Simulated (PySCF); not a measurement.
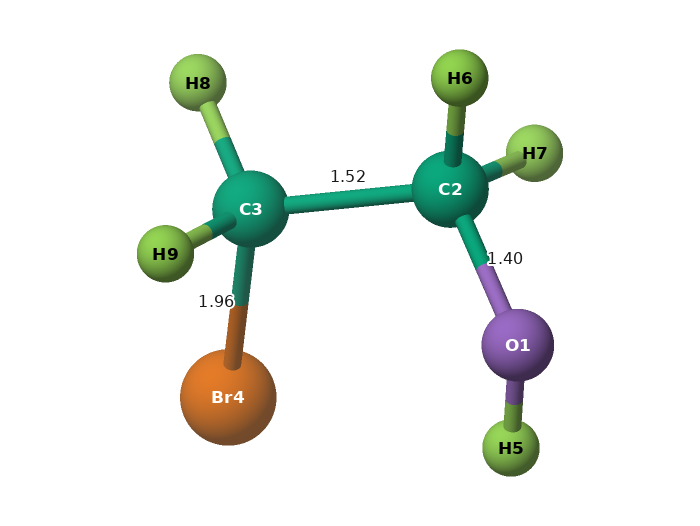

The numbers beside the sticks are distances in Å. Sticks don't show bond order. Computed geometry: GFN2-xTB optimisation. No frequency run is at hand to confirm it as a minimum.

**Assign a bond order to each marked bond.**

O1–C2 single; C2–C3 single; C3–Br4 single.

**Give the structure as SMILES.**

OCCBr

Timing: the TDDFT B3LYP/def2-SVPD run behind this (9 atoms in its input) took 9.5 s (wall time) on one thread (processor not recorded).
